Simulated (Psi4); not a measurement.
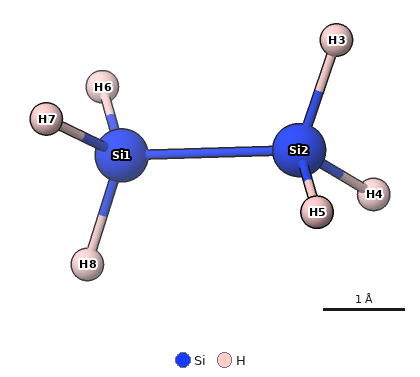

Fig. 1: The structure (ball-and-stick view, seen at a tilt; atoms are numbered from 1 in the order of the input).

# Energy and gradient calculation, with input and output: Si₂H₆

System: Si₂H₆ (Si(SiH3)H3).
Method: HF/6-31+G*, RHF (Psi4 1.11).

The geometry comes from this level: GFN2-xTB.

## Input (calc.py)
```python
import psi4

psi4.set_memory('1600 MB')
psi4.set_num_threads(1)
psi4.set_output_file('h6si2.out', False)

molecule = psi4.geometry("""
0 1
Si    -0.003820     0.008720    -1.153760
Si     0.003300    -0.007010     1.151760
H      0.787910     1.093190     1.720490
H      0.570390    -1.241800     1.702990
H     -1.342970     0.113550     1.719020
H      1.349220    -0.009830    -1.716900
H     -0.663510     1.194270    -1.706010
H     -0.700510    -1.151100    -1.717600
symmetry c1
no_reorient
no_com
""")

options = {'basis': '6-31+G*', 'reference': 'rhf', 'puream': True, 'e_convergence': 1e-09, 'd_convergence': 1e-08, 'scf_type': 'pk'}
psi4.set_options(options)

E, wfn = psi4.gradient("hf", molecule=molecule, return_wfn=True)
psi4.oeprop(wfn, "MAYER_INDICES", "MULLIKEN_CHARGES", "WIBERG_LOWDIN_INDICES", title="HF")
print('gradient / Eh bohr^-1')
print(E.np.round(6))
print(f'energy = {wfn.energy():.10f} Eh')
```

Command:
```bash
python calc.py
```

## What the program printed
```
Psi4 1.11 release

gradient() will perform analytic gradient computation.

   => Loading Basis Set <=

    Name: 6-31+G*
    Role: ORBITAL
    Keyword: BASIS

         ---------------------------------------------------------
                                   SCF
                              RHF Reference
                        1 Threads,   1525 MiB Core
         ---------------------------------------------------------

  ==> Geometry <==

    Molecular point group: c1
    Full point group: C1

    Geometry (in Angstrom), charge = 0, multiplicity = 1:

       Center              X                  Y                   Z               Mass
    ------------   -----------------  -----------------  -----------------  -----------------
         SI          -0.003820000000     0.008720000000    -1.153760000000    27.976926534650
         SI           0.003300000000    -0.007010000000     1.151760000000    27.976926534650
         H            0.787910000000     1.093190000000     1.720490000000     1.007825032230
         H            0.570390000000    -1.241800000000     1.702990000000     1.007825032230
         H           -1.342970000000     0.113550000000     1.719020000000     1.007825032230
         H            1.349220000000    -0.009830000000    -1.716900000000     1.007825032230
         H           -0.663510000000     1.194270000000    -1.706010000000     1.007825032230
         H           -0.700510000000    -1.151100000000    -1.717600000000     1.007825032230

  Running in c1 symmetry.

  Rotational constants: A =      1.52035  B =      0.17261  C =      0.17260 [cm^-1]
  Rotational constants: A =  45579.05061  B =   5174.69294  C =   5174.53766 [MHz]
  Nuclear repulsion =   91.911215534472618

  Charge       = 0
  Multiplicity = 1
  Electrons    = 34
  Nalpha       = 17
  Nbeta        = 17

  ==> Algorithm <==

  SCF Algorithm Type is PK.
  DIIS enabled.
  MOM disabled.
  Fractional occupation disabled.
  Guess Type is SAD.
  Energy threshold   = 1.00e-09
  Density threshold  = 1.00e-08
  Integral threshold = 1.00e-12

  ==> Primary Basis <==

  Basis Set: 6-31+G*
    Blend: 6-31+G*
    Number of shells: 32
    Number of basis functions: 56
    Number of Cartesian functions: 58
    Spherical Harmonics?: true
    Max angular momentum: 2

  ==> Integral Setup <==

  Using in-core PK algorithm.
   Calculation information:
      Number of atoms:                   8
      Number of AO shells:              32
      Number of primitives:             82
      Number of atomic orbitals:        58
      Number of basis functions:        56

      Integral cutoff                 1.00e-12
      Number of threads:                 1

  Performing in-core PK
  Using 2548812 doubles for integral storage.
  We computed 136397 shell quartets total.
  Whereas there are 139656 unique shell quartets.

  ==> DiskJK: Disk-Based J/K Matrices <==

    J tasked:                  Yes
    K tasked:                  Yes
    wK tasked:                  No
    Memory [MiB]:             1144
    Schwarz Cutoff:          1E-12

  Minimum eigenvalue in the overlap matrix is 1.2859321453E-03.
  Reciprocal condition number of the overlap matrix is 2.2202558356E-04.
    Using symmetric orthogonalization.

  ==> Pre-Iterations <==

  SCF Guess: Superposition of Atomic Densities via on-the-fly atomic UHF (no occupation information).

   -------------------------
    Irrep   Nso     Nmo
   -------------------------
     A         56      56
   -------------------------
    Total      56      56
   -------------------------

  ==> Iterations <==

                        Total Energy        Delta E     RMS |[F,P]|

   @RHF iter SAD:  -580.61941526775763   -5.80619e+02   0.00000e+00
   @RHF iter   1:  -581.26483750848877   -6.45422e-01   2.74148e-03 DIIS/ADIIS
   @RHF iter   2:  -581.29850139427697   -3.36639e-02   8.82216e-04 DIIS/ADIIS
   @RHF iter   3:  -581.30248902701419   -3.98763e-03   2.50354e-04 DIIS/ADIIS
   @RHF iter   4:  -581.30288260271823   -3.93576e-04   3.39881e-05 DIIS
   @RHF iter   5:  -581.30288951087527   -6.90816e-06   4.36684e-06 DIIS
   @RHF iter   6:  -581.30288963951000   -1.28635e-07   5.53419e-07 DIIS
   @RHF iter   7:  -581.30288964094109   -1.43109e-09   5.93580e-08 DIIS
   @RHF iter   8:  -581.30288964096053   -1.94404e-11   9.78798e-09 DIIS
  Energy and wave function converged.

  ==> Post-Iterations <==

    Orbital Energies [Eh]
    ---------------------

    Doubly Occupied:

       1A    -68.750868     2A    -68.750789     3A     -6.119038
       4A     -6.118835     5A     -4.224107     6A     -4.224104
       7A     -4.224071     8A     -4.223959     9A     -4.223957
      10A     -4.223245    11A     -0.766440    12A     -0.686417
      13A     -0.501949    14A     -0.501924    15A     -0.474294
      16A     -0.474246    17A     -0.420604

    Virtual:

      18A      0.066244    19A      0.068593    20A      0.085911
      21A      0.085921    22A      0.096252    23A      0.110869
      24A      0.110873    25A      0.140812    26A      0.140889
      27A      0.146605    28A      0.192839    29A      0.228671
      30A      0.228852    31A      0.300669    32A      0.348330
      33A      0.450892    34A      0.480892    35A      0.497307
      36A      0.497308    37A      0.514234    38A      0.514238
      39A      0.538048    40A      0.647145    41A      0.733525
      42A      0.733643    43A      0.868070    44A      0.870078
      45A      0.870169    46A      0.883523    47A      0.883612
      48A      0.926133    49A      0.926352    50A      1.126439
      51A      1.304969    52A      1.453190    53A      1.453564
      54A      1.461476    55A      1.486819    56A      1.486926

    Final Occupation by Irrep:
              A
    DOCC [    17 ]
    NA   [    17 ]
    NB   [    17 ]

  @RHF Final Energy:  -581.30288964096053

   => Energetics <=

    Nuclear Repulsion Energy =             91.9112155344726176
    One-Electron Energy =                -988.6105160492461437
    Two-Electron Energy =                 315.3964108738130108
    Total Energy =                       -581.3028896409605295

Computation Completed

Properties will be evaluated at   0.000000,   0.000000,   0.000000 [a0]

Properties computed using the SCF density matrix

 Multipole Moments:

 ------------------------------------------------------------------------------------
     Multipole            Electronic (a.u.)      Nuclear  (a.u.)        Total (a.u.)
 ------------------------------------------------------------------------------------

 L = 1.  Multiply by 2.5417464519 to convert [e a0] to [Debye]
 Dipole X            :          0.0117456           -0.0127557           -0.0010100
 Dipole Y            :         -0.0392261            0.0419897            0.0027636
 Dipole Z            :          0.0434372           -0.0491518           -0.0057146
 Magnitude           :                                                    0.0064276

 ------------------------------------------------------------------------------------

	total time  =          2 seconds =       0.03 minutes

         ------------------------------------------------------------
                                   SCF GRAD
         ------------------------------------------------------------

  ==> Geometry <==

    Molecular point group: c1
    Full point group: C1

    Geometry (in Angstrom), charge = 0, multiplicity = 1:

       Center              X                  Y                   Z               Mass
    ------------   -----------------  -----------------  -----------------  -----------------
         SI          -0.003820000000     0.008720000000    -1.153760000000    27.976926534650
         SI           0.003300000000    -0.007010000000     1.151760000000    27.976926534650
         H            0.787910000000     1.093190000000     1.720490000000     1.007825032230
         H            0.570390000000    -1.241800000000     1.702990000000     1.007825032230
         H           -1.342970000000     0.113550000000     1.719020000000     1.007825032230
         H            1.349220000000    -0.009830000000    -1.716900000000     1.007825032230
         H           -0.663510000000     1.194270000000    -1.706010000000     1.007825032230
         H           -0.700510000000    -1.151100000000    -1.717600000000     1.007825032230

  Nuclear repulsion =   91.911215534472618

  ==> Basis Set <==

  Basis Set: 6-31+G*
    Blend: 6-31+G*
    Number of shells: 32
    Number of basis functions: 56
    Number of Cartesian functions: 58
    Spherical Harmonics?: true
    Max angular momentum: 2

  ==> DirectJKGrad: Integral-Direct SCF Gradients <==

    Gradient:                    1
    J tasked:                  Yes
    K tasked:                  Yes
    wK tasked:                  No
    Integrals threads:           1
    Schwarz Cutoff:          1E-12

  -Total Gradient:
     Atom            X                  Y                   Z
    ------   -----------------  -----------------  -----------------
       1       -0.000149756299     0.000271481313     0.015988123407
       2       -0.000140955678     0.000192975030    -0.016666074429
       3       -0.003510961069    -0.005131466473     0.001674358847
       4       -0.002630882274     0.005529199052     0.001787279731
       5        0.006285802158    -0.000553957843     0.001617615277
       6       -0.006293333597     0.000168208815    -0.001465591998
       7        0.003159081162    -0.005802846097    -0.001465863093
       8        0.003281005597     0.005326406203    -0.001469847743

	total time  =          2 seconds =       0.03 minutes

Properties will be evaluated at   0.000000,   0.000000,   0.000000 [a0]

Properties computed using the HF density matrix

  Mulliken Charges: (a.u.)
   Center  Symbol    Alpha    Beta     Spin     Total
       1    SI     6.80037  6.80037  0.00000  0.39927
       2    SI     6.80057  6.80057  0.00000  0.39887
       3     H     0.56654  0.56654  0.00000 -0.13307
       4     H     0.56655  0.56655  0.00000 -0.13310
       5     H     0.56654  0.56654  0.00000 -0.13308
       6     H     0.56652  0.56652  0.00000 -0.13304
       7     H     0.56639  0.56639  0.00000 -0.13279
       8     H     0.56652  0.56652  0.00000 -0.13305

   Total alpha = 17.00000, Total beta = 17.00000, Total charge =  0.00000

  Mayer Bond Indices:

  Irrep: 1 Size: 8 x 8

                 1                   2                   3                   4                   5

    1     0.00000000000000     0.98986236228810     0.01207532869617     0.01209062986185     0.01205011424837
    2     0.98986236228810     0.00000000000000     0.94091656742539     0.94094182377692     0.94092124475289
    3     0.01207532869617     0.94091656742539     0.00000000000000    -0.00011055015854    -0.00010696827070
    4     0.01209062986185     0.94094182377692    -0.00011055015854     0.00000000000000    -0.00012160669117
    5     0.01205011424837     0.94092124475289    -0.00010696827070    -0.00012160669117     0.00000000000000
    6     0.94095519436038     0.01199289124300     0.00005298378799     0.00001254592026     0.00432244508322
    7     0.94102091427592     0.01195205973761     0.00001190750154     0.00431700722250     0.00005233878380
    8     0.94094961532465     0.01199926564746     0.00432343234892     0.00005380904908     0.00001244079321

                 6                   7                   8

    1     0.94095519436038     0.94102091427592     0.94094961532465
    2     0.01199289124300     0.01195205973761     0.01199926564746
    3     0.00005298378799     0.00001190750154     0.00432343234892
    4     0.00001254592026     0.00431700722250     0.00005380904908
    5     0.00432244508322     0.00005233878380     0.00001244079321
    6     0.00000000000000    -0.00009511052019    -0.00009521426359
    7    -0.00009511052019     0.00000000000000    -0.00009080035614
    8    -0.00009521426359    -0.00009080035614     0.00000000000000

  Atomic Valences:

 #  #
 Irrep: 1
      1:    3.849004159055433
      2:    3.848586214871348
      3:    0.957162701330766
      4:    0.957183658980883
      5:    0.957130008699630
      6:    0.957145735611072
      7:    0.957168316645041
      8:    0.957152548543581

  Wiberg Bond Indices using Orthogonal Lowdin Orbitals:

  Irrep: 1 Size: 8 x 8

                 1                   2                   3                   4                   5

    1     0.00000000000000     1.18875559600757     0.02902132255696     0.02906887068515     0.02904180324021
    2     1.18875559600757     0.00000000000000     0.96499493752712     0.96493466111057     0.96498332759832
    3     0.02902132255696     0.96499493752712     0.00000000000000     0.00433899667700     0.00433701231944
    4     0.02906887068515     0.96493466111057     0.00433899667700     0.00000000000000     0.00433461162062
    5     0.02904180324021     0.96498332759832     0.00433701231944     0.00433461162062     0.00000000000000
    6     0.96492910665434     0.02908287501135     0.00064897904441     0.00035360582566     0.00600699303523
    7     0.96506168904731     0.02899745256784     0.00034148182647     0.00599819544419     0.00064222294856
    8     0.96490076553863     0.02910119073321     0.00600742394717     0.00065869927033     0.00035181926375

                 6                   7                   8

    1     0.96492910665434     0.96506168904731     0.96490076553863
    2     0.02908287501135     0.02899745256784     0.02910119073321
    3     0.00064897904441     0.00034148182647     0.00600742394717
    4     0.00035360582566     0.00599819544419     0.00065869927033
    5     0.00600699303523     0.00064222294856     0.00035181926375
    6     0.00000000000000     0.00434212651150     0.00433407796399
    7     0.00434212651150     0.00000000000000     0.00434133639279
    8     0.00433407796399     0.00434133639279     0.00000000000000

  Atomic Valences:

 #  #
 Irrep: 1
      1:    4.170779153730164
      2:    4.170850040555974
      3:    1.009690153898555
      4:    1.009687640633513
      5:    1.009697790026134
      6:    1.009697764046481
      7:    1.009724504738641
      8:    1.009695313109865
```

## Standard output
```
gradient / Eh bohr^-1
[[-0.00015   0.000271  0.015988]
 [-0.000141  0.000193 -0.016666]
 [-0.003511 -0.005131  0.001674]
 [-0.002631  0.005529  0.001787]
 [ 0.006286 -0.000554  0.001618]
 [-0.006293  0.000168 -0.001466]
 [ 0.003159 -0.005803 -0.001466]
 [ 0.003281  0.005326 -0.00147 ]]
energy = -581.3028896410 Eh
```

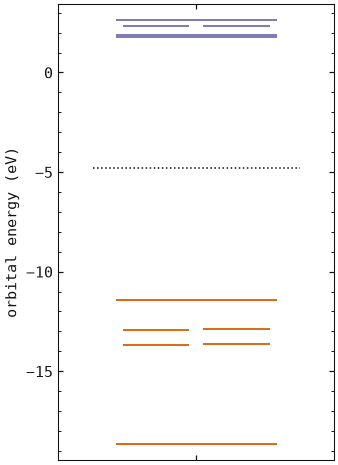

Fig. 2: Orbital energies near the frontier; the dotted line parts filled from empty levels, and levels within 0.02 eV of each other stand side by side. Highest filled −11.45 eV, lowest empty 1.80 eV, 13.25 eV apart.

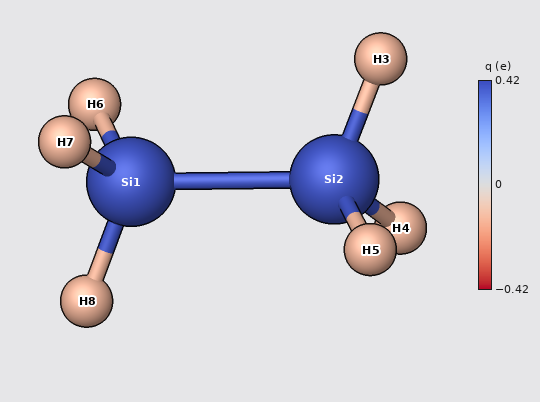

Fig. 3: Mulliken charges, as the colour of each atom (ball-and-stick view, seen at a tilt; atoms are numbered from 1 in the order of the input). By element: Si +0.40 and H −0.13 e.

## Results in brief

- outcome: converged
- total energy: −581.302890 hartree
- basis functions: 56
- largest force: 0.857 eV/Å
- HOMO: −11.45 eV
- LUMO: 1.80 eV
- dipole moment: 0.02 D
- hardware: 1 thread of Intel Xeon (Sapphire Rapids), 192 GiB of memory available, shared host
- wall time: 5.1 s
- peak memory: 0.2 GiB
